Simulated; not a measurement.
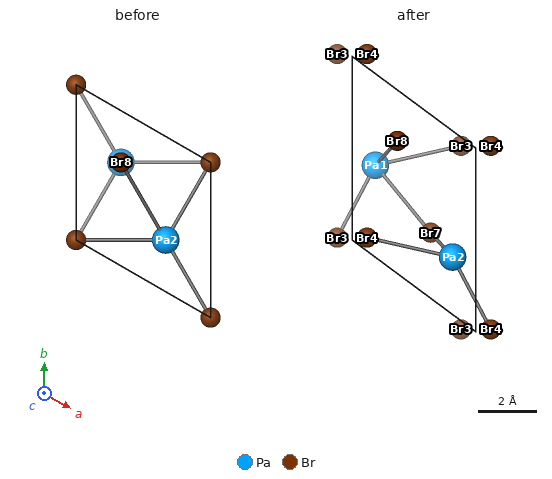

The structure of solid PaBr$_{3}$ (built on the LaF3 type) (coarse preliminary run) before (left) and after (right) a relaxation, at one scale.

Style: ball-and-stick. Shown: the cell of the calculation, along the c axis.

Computed with an electronic-structure code, DFT PBE, scalar-relativistic, plane waves, PAW. (plane-wave cutoff 420 eV; k-point mesh 4 × 4 × 2; occupations gaussian; smearing width 0.05 eV; collinear spin; cell relaxed at fixed volume; force threshold 0.04 eV/Å; at most 40 steps)

Summarise the run.

Over 13 accepted moves (14 points after the start) the energy falls by 68.6 meV per atom. The largest force component goes from 0.32 to 0.014 eV/Å. The pressure goes from −1.72 to 1.07 GPa. At 1 point the geometry stayed and the basis and grid were re-selected for the new cell (energy shift of 1.9 meV per atom at most each time). The largest moves relative to the cell, 0.86 Å, are those of Pa atoms. By element the largest moves are Pa 0.86 Å, Br 0.53 Å. The drawn cell changes at constant volume: a 5.410 → 5.370 Å (−0.7 %), b 5.410 → 6.398 Å (+18.3 %), c 9.592 → 8.811 Å (−8.1 %), γ 120.0° → 126.6°. Near-neighbour distances that change, for instance: Br–Pa 3.569 → 4.772 Å, Br–Pa 3.124 → 4.097 Å, Br–Pa 3.569 → 3.020 Å, Br–Pa 3.124 → 2.853 Å. Bonds break: Br–Pa (3.12 → 4.10 Å), Br–Pa (3.57 → 4.77 Å). Among the angles between lasting bonds that change: Pa–Br–Pa 118.9° → 140.8°, Pa–Br–Pa 118.9° → 102.7°, Pa–Br–Pa 98.6° → 112.0°. The space group (tolerance 0.01 Å) goes from P6_3/mmc (No. 194) to Ama2 (No. 40). The run took roughly 19 core-minutes on a shared host.
